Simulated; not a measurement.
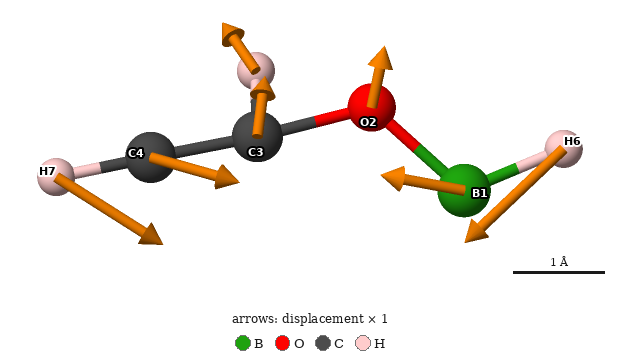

This is a relaxation of C2H3BO. The starting structure is drawn; orange arrows show the displacements, at their true length. The two geometries are superimposed by the best rigid fit.

A ball-and-stick model, seen at a tilt.



All numbers below come from RKS PBE-D4/def2-SVP. (force threshold 0.03 eV/Å; at most 250 steps)

Q: Atoms of which element are displaced furthest, and by how much?

A: Hydrogen: up to 1.51 Å, against 1.05 Å for carbon.

Q: Describe the change and its energy.

A: The atom that moves furthest after the best rigid fit is an H atom (1.51 Å). By element the largest moves are H 1.51 Å, C 1.05 Å, B 0.97 Å, O 0.70 Å. Near-neighbour distances that change, for instance: B–C 3.466 → 1.542 Å, B–C 2.350 → 1.773 Å, C–C 1.196 → 1.369 Å, C–O 1.299 → 1.405 Å. New bonds form, among them: B–C (3.47 → 1.54 Å). Among the angles between lasting bonds that change: O–C–C 176.7° → 105.9°, C–C–H 179.3° → 129.2°, B–O–C 123.4° → 76.9°. Among other motions, torsion angles change about B–O by about 35°. The energy falls by 7.587 eV in 22 accepted moves (23 points after the start). The largest force component goes from 5.1 to 0.01 eV/Å. The line search rejected the trial step at point 19 of the run, counted from 0. The run took 28 s on 2 threads of Intel Xeon Platinum 8259CL @ 2.50GHz, with other jobs on the host.
